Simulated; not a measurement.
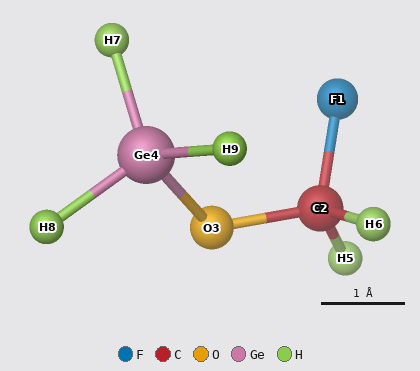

*The starting structure (ball-and-stick view, seen at a tilt; atoms are numbered from 1 in the order of the input). Sticks mark near contacts.*

Bond lengths as drawn: C–F 1.39 Å, C–H 1.09 to 1.10 Å, C–O 1.36 Å, Ge–H 1.53 to 1.54 Å and Ge–O 1.80 Å.

**Molecular dynamics of CH₅FGeO**

The run: molecular dynamics of CH₅FGeO, SMILES FC[O][GeH3]. Method and program: UKS PBE, rpa/6-31G*.

The geometry comes from this level: PBE0-D4/def2-TZVP.

## The input
```yaml
crystal:
  periodic: [false, false, false]
  atoms:
    - {symbol: F, position_ang: [0.070333, 1.438425, -1.295010]}
    - {symbol: C, position_ang: [0.945148, 0.933782, -0.343790]}
    - {symbol: O, position_ang: [0.776382, -0.409026, -0.191903]}
    - {symbol: Ge, position_ang: [-0.814903, -1.032782, 0.370767]}
    - {symbol: H, position_ang: [1.960217, 1.121470, -0.704964]}
    - {symbol: H, position_ang: [0.742482, 1.496673, 0.578427]}
    - {symbol: H, position_ang: [-1.778972, -1.121223, -0.817468]}
    - {symbol: H, position_ang: [-0.481148, -2.413391, 0.941378]}
    - {symbol: H, position_ang: [-1.330940, -0.060027, 1.445562]}
basis:
  gaussian: {orbitals: "6-31G*"}
magnetization: {spin_polarized: true, initial_magnetization: 0}
hamiltonian: {xc: {name: PBE}}
correlation: {method: rpa}
md: {timestep: 0.5 fs, n_steps: 30, ensemble: nvt_nose_hoover, temperature: 700, initial_velocities: maxwell_boltzmann, seed: 758}
```

Run as:
```bash
dft run in.yaml --threads 4 --pin off --events-out ev --progress --plain --max-ram 10444MiB
```

## What the program printed
```
Error: forces are implemented only for Hartree–Fock and Kohn–Sham states of molecules, for MP2, coupled cluster and FCI on these and for active spaces without a correction or with SC-NEVPT2: ask for no forces
```

## Outcome

| quantity | value |
| --- | --- |
| outcome | refused by the program |
| hardware | 4 threads of AMD EPYC, 23 GiB of memory available, shared host |

## Diagnosis

The program refused the input: “forces are implemented only for Hartree–Fock and Kohn–Sham states of molecules, for MP2, coupled cluster and FCI on these and for active spaces without a correction or with SC-NEVPT2: ask for no forces”

Run time: the run behind this (9 atoms in its input) lasted 0.05 s of wall time on 4 threads of AMD EPYC 7B13. The machine was shared, and the program was a development build.
